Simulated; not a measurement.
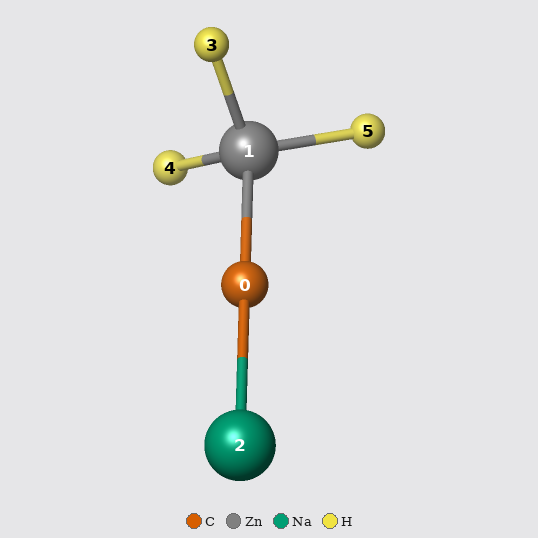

Starting geometry of the run. Atoms are numbered from 0, in the order of the input.

Input:

```yaml
crystal:
  periodic: [false, false, false]
  atoms:
    - {symbol: C, position_ang: [0.706631, -0.589264, 0.536457]}
    - {symbol: Zn, position_ang: [-0.625090, 0.521034, -0.474370]}
    - {symbol: Na, position_ang: [2.306124, -1.922242, 1.750085]}
    - {symbol: H, position_ang: [-1.905458, -0.273582, -0.739216]}
    - {symbol: H, position_ang: [-0.052129, 0.962911, -1.822465]}
    - {symbol: H, position_ang: [-0.999137, 1.775507, 0.317646]}
basis:
  gaussian: {orbitals: def2-SVP}
hamiltonian: {xc: pbe, dispersion: d4}
relax: {f_tol: 0.03, max_steps: 250}
```

Command:

```sh
dft run in.yaml --threads 2 --pin off --events-out ev --progress --plain --max-ram 4352MiB
```

What the program printed (its end):

```
mean field -53898.96336823 eV, -1980.7503697530 hartree, gradient 1.2e-5 eV, S^2 0.000000; 1 other end points of the search recorded, 0 dependent functions left out
the calculation of the forces begins
reference -53898.96342224 eV, -1980.7503717378 hartree; 25, 25 occupied and 50, 50 virtual orbitals, 865 factors
Total energy: -53899.06230746 eV, -1980.7540057024 hartree
Atom 0 at     0.472707     0.472817    -0.086784 Å, force    -0.000029     0.002043    -0.000375 eV/Å
Atom 1 at    -1.313972     0.000116    -0.469841 Å, force     0.000255     0.000423    -0.000573 eV/Å
Atom 2 at     1.220313    -1.339936     1.200871 Å, force     0.001929     0.000565    -0.000922 eV/Å
Atom 3 at    -2.764943    -0.519288    -0.706326 Å, force    -0.001211     0.000394    -0.000052 eV/Å
Atom 4 at     1.182268     0.507050    -0.942598 Å, force     0.000162    -0.002228     0.002655 eV/Å
Atom 5 at     0.634568     1.353604     0.572814 Å, force    -0.001106    -0.001197    -0.000733 eV/Å
Dipole moment:     0.664624    -0.707097     0.638619 e Å
```

Run time: the run behind this (6 atoms in its input) needed 47 s of wall time on 2 threads of Arm Neoverse V1. The host was shared, so the time is rough. The program was a development build.
